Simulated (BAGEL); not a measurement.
# CH3CuS (SMILES C[S][Cu]) at B3LYP/cc-pVDZ (density fitting with qzvpp-jkfit)

What is the energy change on altering one bond length of CH3CuS at B3LYP/cc-pVDZ (density fitting with qzvpp-jkfit)? 

The results are computed with BAGEL 1.2.2.

9 further runs of the same task are left out: 6 that didn't finish, 3 set aside as unsound or not needed. Runs told in other sessions of the task aren't counted.

### Step 1. The molecule

The species is CH3CuS (6 atoms), meant as a singlet with charge 0. As SMILES, `C[S][Cu]`. The coordinates come from a PBE0-D4/def2-TZVP relaxation.

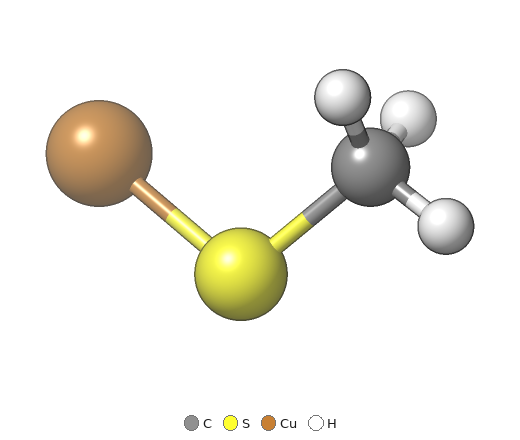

The structure, seen from a chosen angle (carbon grey, sulfur yellow, copper orange, hydrogen white).

### Step 2. A single-point energy at B3LYP/cc-pVDZ (density fitting with qzvpp-jkfit)

Input file input.json:

```json
{ "bagel" : [

{
  "title" : "molecule",
  "basis" : "cc-pvdz.json",
  "df_basis" : "qzvpp-jkfit",
  "angstrom" : true,
  "geometry" : [
    { "atom" : "C", "xyz" : [   -0.361000,    0.349400,   -0.319400 ] },
    { "atom" : "S", "xyz" : [    0.131700,   -1.355400,    0.081400 ] },
    { "atom" : "Cu", "xyz" : [    1.727000,   -1.126700,    1.456800 ] },
    { "atom" : "H", "xyz" : [   -1.184100,    0.271400,   -1.032500 ] },
    { "atom" : "H", "xyz" : [    0.446800,    0.908800,   -0.789900 ] },
    { "atom" : "H", "xyz" : [   -0.718300,    0.888500,    0.557300 ] }
  ]
},
{ "title" : "ks", "xc_func" : "b3lyp" },
{ "title" : "print", "file" : "orbitals.molden", "orbitals" : true }

]}
```

The basis set cc-pVDZ is read from a file made from the Basis Set Exchange's data (not shown).

Run with:

```console
$ BAGEL_NUM_THREADS=1 BAGEL input.json > input.out
```

Output:

```text
* using 1 threads per process

  ===============================================================
  ===============================================================

  *** Geometry ***

  { "atom" : "C", "xyz" : [     -0.682191,      0.660270,     -0.603579 ] },
  { "atom" : "S", "xyz" : [      0.248877,     -2.561335,      0.153824 ] },
  { "atom" : "Cu", "xyz" : [      3.263557,     -2.129154,      2.752953 ] },
  { "atom" : "H", "xyz" : [     -2.237625,      0.512872,     -1.951142 ] },
  { "atom" : "H", "xyz" : [      0.844330,      1.717383,     -1.492695 ] },
  { "atom" : "H", "xyz" : [     -1.357390,      1.679022,      1.053144 ] },

  Number of auxiliary basis functions:      521

  Since a DF basis is specified, we compute 2- and 3-index integrals:
    o Being stored without compression. Storage requirement is 0.034 GB

  Number of basis functions:       90
  Number of electrons      :       54

    * METHOD: MOLECULE                             0.30

  *** Kohn-Sham DFT ***

    * Removing 10113 points whose weight is below 1.00e-10
    * Grid points: 79323

  === Nuclear Repulsion ===
   206.5998059221

       - DIIS with orbital gradients will be used.

  === KS iteration (b3lyp / cc-pvdz.json) ===
      0      -1883.27278127          0.16053087           0.34
      1      -1836.83279497          0.19421258           0.36
      2      -1629.94485524          0.17154466           0.37
      3      -1916.68286721          0.18652019           0.36
      4      -2069.18478265          0.11530280           0.35
      5      -2064.76338092          0.15567442           0.32
      6      -2049.87867426          0.17619459           0.32
      7      -2003.33978889          0.22531566           0.31
      8      -2053.62229990          0.16685293           0.31
      9      -2073.19830243          0.09709358           0.31
     10      -2061.41548795          0.16454942           0.32
     11      -2077.20630708          0.05932066           0.31
     12      -2078.27374389          0.02890493           0.32
     13      -2078.70047006          0.00878522           0.31
     14      -2078.74035859          0.00307891           0.31
     15      -2078.74370735          0.00131723           0.33
     16      -2078.74455772          0.00030268           0.36
     17      -2078.74459248          0.00016084           0.35
     18      -2078.74461087          0.00001677           0.32
     19      -2078.74461096          0.00001393           0.32
     20      -2078.74461105          0.00000202           0.32
     21      -2078.74461105          0.00000140           0.37
     22      -2078.74461105          0.00000050           0.37
     23      -2078.74461105          0.00000033           0.33
     24      -2078.74461105          0.00000013           0.32
     25      -2078.74461105          0.00000004           0.32
     26      -2078.74461105          0.00000002           0.33
     27      -2078.74461105          0.00000001           0.32
    * SCF iteration converged.

    * Permanent dipole moment:
           (   -0.813607,    -0.565110,    -0.707362) a.u.

    * METHOD: KS                                   9.68

    * METHOD: PRINT                                0.01

  ===============================================================
```

It took 10 s on 1 thread of Arm Neoverse V2, shared host; peak memory 0.37 GiB.

### Step 3. The distorted shape

Input file input.json:

```json
{ "bagel" : [

{
  "title" : "molecule",
  "basis" : "cc-pvdz.json",
  "df_basis" : "qzvpp-jkfit",
  "angstrom" : "true",
  "geometry" : [
    { "atom" : "C", "xyz" : [   -0.434916,    0.605159,   -0.379529 ] },
    { "atom" : "S", "xyz" : [    0.131700,   -1.355400,    0.081400 ] },
    { "atom" : "Cu", "xyz" : [    1.727000,   -1.126700,    1.456800 ] },
    { "atom" : "H", "xyz" : [   -1.258016,    0.527159,   -1.092629 ] },
    { "atom" : "H", "xyz" : [    0.372884,    1.164559,   -0.850029 ] },
    { "atom" : "H", "xyz" : [   -0.792216,    1.144259,    0.497171 ] }
  ]
},
{
  "title" : "ks",
  "xc_func" : "b3lyp"
},
{
  "title" : "print",
  "file" : "orbitals.molden",
  "orbitals" : "true"
}

]}
```

The basis set cc-pVDZ is read from a file made from the Basis Set Exchange's data (not shown).

Run with:

```console
$ BAGEL_NUM_THREADS=1 BAGEL input.json > input.out
```

Output:

```text
* using 1 threads per process

  ===============================================================
  ===============================================================

  *** Geometry ***

  { "atom" : "C", "xyz" : [     -0.821872,      1.143585,     -0.717206 ] },
  { "atom" : "S", "xyz" : [      0.248877,     -2.561335,      0.153824 ] },
  { "atom" : "Cu", "xyz" : [      3.263557,     -2.129154,      2.752953 ] },
  { "atom" : "H", "xyz" : [     -2.377306,      0.996186,     -2.064770 ] },
  { "atom" : "H", "xyz" : [      0.704649,      2.200698,     -1.606322 ] },
  { "atom" : "H", "xyz" : [     -1.497071,      2.162336,      0.939517 ] },

  Number of auxiliary basis functions:      521

  Since a DF basis is specified, we compute 2- and 3-index integrals:
    o Being stored without compression. Storage requirement is 0.034 GB

  Number of basis functions:       90
  Number of electrons      :       54

    * METHOD: MOLECULE                             0.31

  *** Kohn-Sham DFT ***

    * Removing 9702 points whose weight is below 1.00e-10
    * Grid points: 79734

  === Nuclear Repulsion ===
   199.3340209041

       - DIIS with orbital gradients will be used.

  === KS iteration (b3lyp / cc-pvdz.json) ===
      0      -1883.49660731          0.15786783           0.36
      1      -1836.06802678          0.18917140           0.34
      2      -1632.25310129          0.16748910           0.34
      3      -1915.38530512          0.18888632           0.34
      4      -2072.47272095          0.09550193           0.34
      5      -2051.69322176          0.15094001           0.34
      6      -2050.21931540          0.15862303           0.34
      7      -2042.08822366          0.21758755           0.35
      8      -2065.74306551          0.14078644           0.35
      9      -2070.54079897          0.16592050           0.36
     10      -2042.65180147          0.24205940           0.35
     11      -2074.45527844          0.05565118           0.35
     12      -2073.05661496          0.11071042           0.35
     13      -2076.58247358          0.06453916           0.35
     14      -2078.02900016          0.03908383           0.36
     15      -2077.53877144          0.04610988           0.35
     16      -2078.21002986          0.03154193           0.35
     17      -2078.42817545          0.02693062           0.35
     18      -2078.72821933          0.00212335           0.36
     19      -2078.73126048          0.00054517           0.34
     20      -2078.73139021          0.00016769           0.32
     21      -2078.73140000          0.00012602           0.36
     22      -2078.73140921          0.00001922           0.35
     23      -2078.73140942          0.00000919           0.36
     24      -2078.73140942          0.00000916           0.35
     25      -2078.73140944          0.00000437           0.35
     26      -2078.73140946          0.00000171           0.35
     27      -2078.73140946          0.00000049           0.36
     28      -2078.73140946          0.00000038           0.35
     29      -2078.73140946          0.00000012           0.35
     30      -2078.73140946          0.00000005           0.35
     31      -2078.73140946          0.00000003           0.35
     32      -2078.73140946          0.00000001           0.35
     33      -2078.73140946          0.00000000           0.32
    * SCF iteration converged.

    * Permanent dipole moment:
           (   -0.834514,    -0.595785,    -0.725843) a.u.

    * METHOD: KS                                  12.25

    * METHOD: PRINT                                0.01

  ===============================================================
```

Run time: 13 s. Hardware: 1 thread of Arm Neoverse V2, shared host; peak memory 0.38 GiB.

### Step 4. Summary of results

At B3LYP/cc-pVDZ (density fitting with qzvpp-jkfit):

| quantity | value |
| --- | --- |
| first shape: total energy | -2078.74461 Eh |
| first shape: dipole moment | 3.09 D |
| first shape: HOMO energy | -5.60 eV |
| first shape: LUMO energy | -2.73 eV |
| first shape: HOMO–LUMO gap | 2.88 eV |
| distorted shape: total energy | -2078.73141 Eh |
| distorted shape: dipole moment | 3.19 D |
| distorted shape: HOMO energy | -5.71 eV |
| distorted shape: LUMO energy | -2.75 eV |
| distorted shape: HOMO–LUMO gap | 2.96 eV |
| energy change with the C1–S2 bond stretched from 1.819 to 2.092 Å | 0.359 eV |

What this shows: With the C1–S2 bond stretched from 1.819 to 2.092 Å the energy rises by 0.36 eV (8.3 kcal/mol). The first shape isn't relaxed at this level, so the change isn't measured from a minimum.
